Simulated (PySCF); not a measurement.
```xyz
12
charge 0, multiplicity 1
O    -1.1195   -1.6883    0.3292
Si   -1.6945   -0.1907   -0.1471
Si    0.0626    1.2447    0.4293
Si    2.0060    0.0081    0.0132
Br    1.8840   -0.7051   -2.1087
H    -1.6104   -2.4637    0.0411
H    -2.9711    0.1619    0.5537
H    -1.9607   -0.1371   -1.6194
H     0.0675    2.4837   -0.4085
H     0.0110    1.6303    1.8757
H     2.1100   -1.1853    0.8991
H     3.2564    0.8150    0.1322
```

Work out the structure from the coordinates.

Formula BrH₇OSi₃. SMILES: `O[SiH2][SiH2][SiH2]Br`. It has no ring. Among its groups: Si–H bond, Si–O bond. This geometry has C1 symmetry. Coordination: 1 O bent; 3 Si tetrahedral.

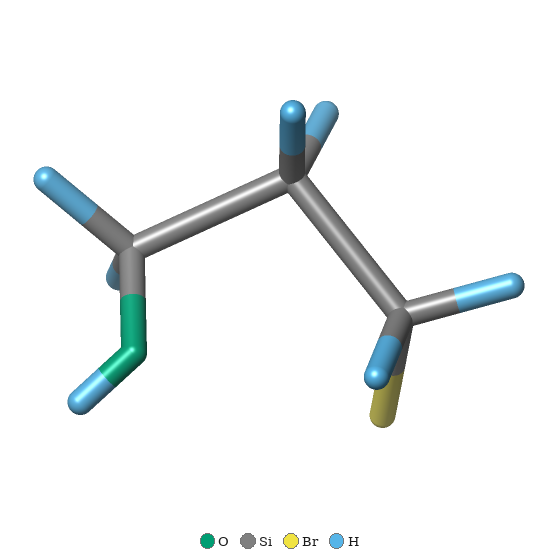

Source: calculation with PySCF.

Timing: the TDDFT wB97X-D/def2-SVPD run behind this (12 atoms in its input) needed 2.3 min of wall time on one thread of Intel Xeon 6975P-C, with a peak memory of 0.98 GiB. The host was shared, so the time is rough.
